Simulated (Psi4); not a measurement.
**Single-point calculation, with input and output: GaClOF**

System: GaClOF, multiplicity 2.
Method: PBE/def2-SVP, UKS, dispersion D3(BJ) (Psi4 1.11).

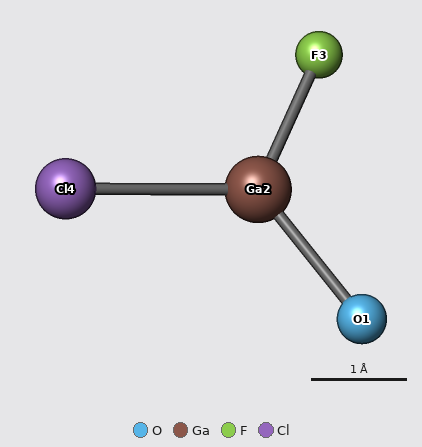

*The structure (ball-and-stick view, seen at a tilt; atoms are numbered from 1 in the order of the input). Sticks mark near contacts.*

### The input (job.dat)
```
memory 1600 MB

molecule {
  0 2
  O     -0.411400    -1.212900     0.567400
  Ga     0.024700     0.194000    -0.397200
  F     -0.341800     0.143700    -2.089800
  Cl     0.960300     1.923100     0.382300
  symmetry c1
}

set globals {
  basis     def2-SVP
  reference uks
}

energy("pbe-d3bj")
print_variables()
```

Machine: 1 thread of AMD EPYC (Zen 3), 176 GiB of memory available, shared host.

Launched with:
```bash
psi4 -i job.dat -o job.out -n 1
```

### Log
```
Psi4 1.11 release

   => Loading Basis Set <=

    Name: DEF2-SVP
    Role: ORBITAL
    Keyword: BASIS

   => PBE-D3(BJ): Empirical Dispersion <=

        s6 =       1.000000
        s8 =       0.787500
        a1 =       0.428900
        a2 =       4.440700

         ---------------------------------------------------------
                                   SCF
                              UKS Reference
                        1 Threads,   1525 MiB Core
         ---------------------------------------------------------

  ==> Geometry <==

    Molecular point group: c1
    Full point group: C1

    Geometry (in Angstrom), charge = 0, multiplicity = 2:

       Center              X                  Y                   Z               Mass
    ------------   -----------------  -----------------  -----------------  -----------------
         O           -0.571306757692    -1.673343798847     0.888781804572    15.994914619570
         GA          -0.135206757692    -0.266443798847    -0.075818195428    68.925573500000
         F           -0.501706757692    -0.316743798847    -1.768418195428    18.998403162730
         CL           0.800393242308     1.462656201153     0.703681804572    34.968852682000

  Running in c1 symmetry.

  Rotational constants: A =      0.21692  B =      0.09795  C =      0.06748 [cm^-1]
  Rotational constants: A =   6503.02975  B =   2936.40511  C =   2022.95266 [MHz]
  Nuclear repulsion =  349.819518300347283

  Charge       = 0
  Multiplicity = 2
  Electrons    = 65
  Nalpha       = 33
  Nbeta        = 32

  ==> Algorithm <==

  SCF Algorithm Type is DF.
  DIIS enabled.
  MOM disabled.
  Fractional occupation disabled.
  Guess Type is SAD.
  Energy threshold   = 1.00e-06
  Density threshold  = 1.00e-06
  Integral threshold = 1.00e-12

  ==> Primary Basis <==

  Basis Set: DEF2-SVP
    Blend: DEF2-SVP
    Number of shells: 32
    Number of basis functions: 78
    Number of Cartesian functions: 84
    Spherical Harmonics?: true
    Max angular momentum: 2

  ==> DFT Potential <==

   => LibXC <=

    Version 7.1.2

   => Composite Functional: PBE-D3BJ2B <=

    PBE GGA Exchange-Correlation Functional

    Deriv               =              1
    GGA                 =           TRUE
    Meta                =          FALSE

    Exchange Hybrid     =          FALSE
    MP2 Hybrid          =          FALSE

   => Exchange Functionals <=

    1.0000     XC_GGA_X_PBE

   => Correlation Functionals <=

    1.0000     XC_GGA_C_PBE

   => LibXC Density Thresholds  <==

    XC_GGA_C_PBE:  1.00E-12
    XC_GGA_X_PBE:  1.00E-15

   => Molecular Quadrature <=

    Radial Scheme          =       TREUTLER
    Pruning Scheme         =           NONE
    Nuclear Scheme         =       TREUTLER

    Blocking Scheme        =         OCTREE
    BS radius alpha        =              1
    Pruning alpha          =              1
    Radial Points          =             75
    Spherical Points       =            302
    Total Points           =          86547
    Total Blocks           =            721
    Max Points             =            255
    Max Functions          =             76
    Weights Tolerance      =       1.00E-15

   => Loading Basis Set <=

    Name: (DEF2-SVP AUX)
    Role: JKFIT
    Keyword: DF_BASIS_SCF

  ==> Integral Setup <==

  DFHelper Memory: AOs need 0.027 GiB; user supplied 0.982 GiB.
  SCF_SUBTYPE=INCORE selected. In-core MEM_DF algorithm will be used.
  Using in-core AOs.

  ==> MemDFJK: Density-Fitted J/K Matrices <==

    J tasked:                   Yes
    K tasked:                    No
    wK tasked:                   No
    Memory [MiB]:              1005
    Algorithm:                 Core
    Schwarz Cutoff:           1E-12
    Mask sparsity (%):       5.0625
    Fitting Condition:        1E-10

   => Auxiliary Basis Set <=

  Basis Set: (DEF2-SVP AUX)
    Blend: DEF2-UNIVERSAL-JKFIT
    Number of shells: 148
    Number of basis functions: 548
    Number of Cartesian functions: 712
    Spherical Harmonics?: true
    Max angular momentum: 5

  Cached 100.0% of DFT collocation blocks in 0.136 [GiB].

  Minimum eigenvalue in the overlap matrix is 2.7420242739E-02.
  Reciprocal condition number of the overlap matrix is 8.5182829462E-03.
    Using symmetric orthogonalization.

  ==> Pre-Iterations <==

  SCF Guess: Superposition of Atomic Densities via on-the-fly atomic UHF (no occupation information).

   -------------------------
    Irrep   Nso     Nmo
   -------------------------
     A         78      78
   -------------------------
    Total      78      78
   -------------------------

  ==> Iterations <==

                           Total Energy        Delta E     RMS |[F,P]|

   @DF-UKS iter SAD: -2555.68393419972426   -2.55568e+03   0.00000e+00
   @DF-UKS iter   1: -2556.55316491359827   -8.69231e-01   3.52025e-02 DIIS/ADIIS
   @DF-UKS iter   2: -2505.05700681778080    5.14962e+01   1.29260e-01 ADIIS
   @DF-UKS iter   3: -2554.00719153183809   -4.89502e+01   4.75282e-02 DIIS/ADIIS
   @DF-UKS iter   4: -2557.04418858742474   -3.03700e+00   2.69390e-02 DIIS/ADIIS
   @DF-UKS iter   5: -2558.64986566872403   -1.60568e+00   1.12201e-02 DIIS/ADIIS
   @DF-UKS iter   6: -2558.87861570603081   -2.28750e-01   5.98954e-03 DIIS/ADIIS
   @DF-UKS iter   7: -2558.95118490557707   -7.25692e-02   2.94530e-03 DIIS/ADIIS
   @DF-UKS iter   8: -2558.96924531844206   -1.80604e-02   9.22611e-04 DIIS/ADIIS
   @DF-UKS iter   9: -2558.97216647086816   -2.92115e-03   2.35634e-04 DIIS/ADIIS
   @DF-UKS iter  10: -2558.97239154256340   -2.25072e-04   5.49085e-05 DIIS
   @DF-UKS iter  11: -2558.97240206071046   -1.05181e-05   1.78792e-05 DIIS
   @DF-UKS iter  12: -2558.97240309478684   -1.03408e-06   2.61995e-06 DIIS
   @DF-UKS iter  13: -2558.97240312219083   -2.74040e-08   7.63523e-07 DIIS
  Energy and wave function converged.

  ==> Post-Iterations <==

   Electrons on quadrature grid:
      Nalpha   =   33.0000238346 ; deviation = 2.383e-05
      Nbeta    =   32.0000110402 ; deviation = 1.104e-05
      Ntotal   =   65.0000348748 ; deviation = 3.487e-05

   @Spin Contamination Metric:   3.290922630E-03
   @S^2 Expected:                7.500000000E-01
   @S^2 Observed:                7.532909226E-01
   @S   Expected:                5.000000000E-01
   @S   Observed:                5.000000000E-01

    Orbital Energies [Eh]
    ---------------------

    Alpha Occupied:

       1A   -370.960149     2A   -100.662733     3A    -45.377855
       4A    -40.235691     5A    -40.231989     6A    -40.231023
       7A    -24.248478     8A    -18.840982     9A     -9.198138
      10A     -7.026900    11A     -7.019299    12A     -7.018907
      13A     -5.334338    14A     -3.667565    15A     -3.660296
      16A     -3.658065    17A     -1.038647    18A     -0.909160
      19A     -0.814861    20A     -0.798037    21A     -0.796423
      22A     -0.790728    23A     -0.775459    24A     -0.746029
      25A     -0.444417    26A     -0.393265    27A     -0.367049
      28A     -0.355774    29A     -0.353840    30A     -0.330101
      31A     -0.317257    32A     -0.305094    33A     -0.304090

    Alpha Virtual:

      34A     -0.098902    35A     -0.057708    36A      0.043199
      37A      0.064158    38A      0.085040    39A      0.207532
      40A      0.240345    41A      0.244665    42A      0.313641
      43A      0.359183    44A      0.386859    45A      0.466310
      46A      0.531289    47A      0.562307    48A      0.701363
      49A      0.708172    50A      0.739186    51A      0.760808
      52A      0.812497    53A      0.880671    54A      0.902632
      55A      0.929944    56A      0.936676    57A      1.012583
      58A      1.143781    59A      1.175150    60A      1.197314
      61A      1.230501    62A      1.289543    63A      1.645599
      64A      1.859052    65A      1.913539    66A      1.915876
      67A      1.933142    68A      2.049430    69A      2.454742
      70A      2.465959    71A      2.540250    72A      2.550784
      73A      2.972109    74A      2.990162    75A      3.005978
      76A      3.014756    77A      3.064097    78A      3.398521

    Beta Occupied:

       1A   -370.960225     2A   -100.662557     3A    -45.377513
       4A    -40.235636     5A    -40.231700     6A    -40.230700
       7A    -24.247986     8A    -18.818572     9A     -9.197975
      10A     -7.026621    11A     -7.019205    12A     -7.018589
      13A     -5.333913    14A     -3.667505    15A     -3.659727
      16A     -3.657541    17A     -1.037579    18A     -0.865700
      19A     -0.814087    20A     -0.797989    21A     -0.796462
      22A     -0.789891    23A     -0.762189    24A     -0.744233
      25A     -0.440398    26A     -0.377274    27A     -0.356568
      28A     -0.352589    29A     -0.322021    30A     -0.313298
      31A     -0.303436    32A     -0.286141

    Beta Virtual:

      33A     -0.251647    34A     -0.094413    35A     -0.056785
      36A      0.051459    37A      0.072236    38A      0.086356
      39A      0.206589    40A      0.242741    41A      0.248006
      42A      0.313263    43A      0.359208    44A      0.387491
      45A      0.472794    46A      0.536012    47A      0.565466
      48A      0.702599    49A      0.709676    50A      0.740115
      51A      0.767808    52A      0.831961    53A      0.901938
      54A      0.903162    55A      0.951101    56A      0.952147
      57A      1.048490    58A      1.154363    59A      1.181711
      60A      1.197638    61A      1.246279    62A      1.299378
      63A      1.647217    64A      1.862675    65A      1.914099
      66A      1.915322    67A      1.932427    68A      2.050536
      69A      2.530927    70A      2.557136    71A      2.564283
      72A      2.614057    73A      2.990912    74A      2.991970
      75A      3.015677    76A      3.019513    77A      3.068010
      78A      3.401063

    Final Occupation by Irrep:
              A
    DOCC [    32 ]
    SOCC [     1 ]
    NA   [    33 ]
    NB   [    32 ]

  @DF-UKS Final Energy: -2558.97240312219083

   => Energetics <=

    Nuclear Repulsion Energy =            349.8195183003472835
    One-Electron Energy =               -4258.0625308950193357
    Two-Electron Energy =                1470.9702931647466357
    DFT Exchange-Correlation Energy =    -121.6973567880671823
    Empirical Dispersion Energy =          -0.0023269041981684
    VV10 Nonlocal Energy =                  0.0000000000000000
    Total Energy =                      -2558.9724031221908263

  UHF NO Occupations:
  HONO-2 :   31  A 1.9994265
  HONO-1 :   32  A 1.9993746
  HONO-0 :   33  A 1.0000000
  LUNO+0 :   34  A 0.0006254
  LUNO+1 :   35  A 0.0005735
  LUNO+2 :   36  A 0.0003277
  LUNO+3 :   37  A 0.0001155

Computation Completed

Properties will be evaluated at   0.000000,   0.000000,   0.000000 [a0]

Properties computed using the SCF density matrix

 Multipole Moments:

 ------------------------------------------------------------------------------------
     Multipole            Electronic (a.u.)      Nuclear  (a.u.)        Total (a.u.)
 ------------------------------------------------------------------------------------

 L = 1.  Multiply by 2.5417464519 to convert [e a0] to [Debye]
 Dipole X            :         -0.5117962            0.6225906            0.1107944
 Dipole Y            :         -0.5464349            0.6953305            0.1488957
 Dipole Z            :         -1.3076226            1.5244748            0.2168522
 Magnitude           :                                                    0.2854298

 ------------------------------------------------------------------------------------

	total time  =          8 seconds =       0.13 minutes

  Variable Map:
  ----------------------------------------------------------------------------
  "CURRENT ENERGY"                          =>   -2558.972403122191
  "CURRENT REFERENCE ENERGY"                =>   -2558.972403122191
  "DD SOLVATION ENERGY"                     =>       0.000000000000
  "DFT FUNCTIONAL TOTAL ENERGY"             =>   -2558.970076217993
  "DFT TOTAL ENERGY"                        =>   -2558.972403122191
  "DFT VV10 ENERGY"                         =>       0.000000000000
  "DFT XC ENERGY"                           =>    -121.697356788067
  "DISPERSION CORRECTION ENERGY"            =>      -0.002326904198
  "GRID ELECTRONS ALPHA"                    =>      33.000023834562
  "GRID ELECTRONS BETA"                     =>      32.000011040196
  "GRID ELECTRONS TOTAL"                    =>      65.000034874759
  "NUCLEAR REPULSION ENERGY"                =>     349.819518300347
  "ONE-ELECTRON ENERGY"                     =>   -4258.062530895019
  "PBE-D3(BJ) DISPERSION CORRECTION ENERGY" =>      -0.002326904198
  "PCM POLARIZATION ENERGY"                 =>       0.000000000000
  "PE ENERGY"                               =>       0.000000000000
  "SCF ITERATION ENERGY"                    =>   -2558.972403122191
  "SCF ITERATIONS"                          =>      13.000000000000
  "SCF TOTAL ENERGY"                        =>   -2558.972403122191
  "TWO-ELECTRON ENERGY"                     =>    1470.970293164747
  "XC GRID RADIAL POINTS"                   =>      75.000000000000
  "XC GRID SPHERICAL POINTS"                =>     302.000000000000
  "XC GRID TOTAL POINTS"                    =>   86547.000000000000

  Array Variable Map:
  ----------------------------------------------------------------------------
  "CURRENT DIPOLE"                          =>       0.110794420979 ... 0.216852159462 1 by 3
  "SCF DIPOLE"                              =>       0.110794420979 ... 0.216852159462 1 by 3
  "SCF TOTAL ENERGIES"                      =>   -2555.683934199724 ... -2558.972403122191 1 by 14

    Psi4 run time: 0:00:08.22
```

### Key numbers

```csv
quantity,value
outcome,converged
total energy,−2558.972403 hartree
dispersion energy,−0.002327 hartree
basis functions,78
⟨S²⟩,0.753
dipole moment,0.73 D
wall time,9.9 s
peak memory,0.38 GiB
```
